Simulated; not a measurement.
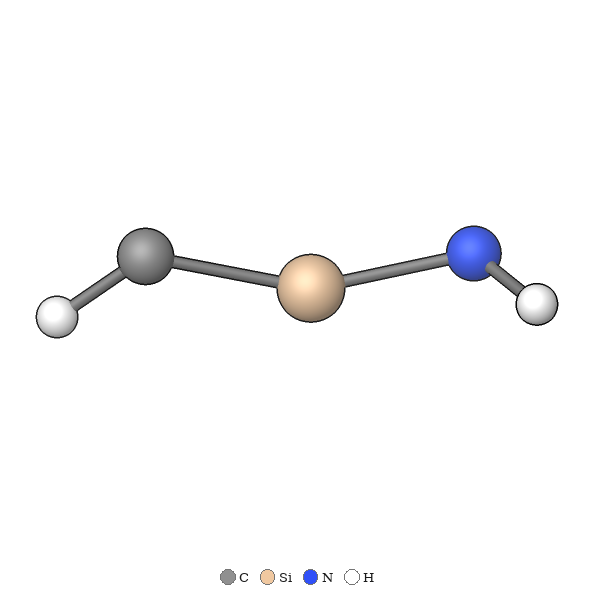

Every bond is drawn as one stick, whatever its order.

The species has charge −1 and is a spin singlet. Computed geometry: PBE0-D4/def2-TZVPD optimisation. No frequency run is at hand to confirm it as a minimum.

**Give the formula.**

CH2NSi(-), 5 atoms: 1 carbon, 2 hydrogen, 1 nitrogen and 1 silicon.

**How many bonds of each kind are drawn?**

1 C–Si, 1 N–H, 1 N–Si, 1 C–H. Sticks follow a distance rule.

Run time: the PBE0-D4/def2-TZVPD run behind this (5 atoms in its input) took 27 s (wall time) on 2 threads of Arm Neoverse V1. The host was shared, so the time is rough. The program was a development build.
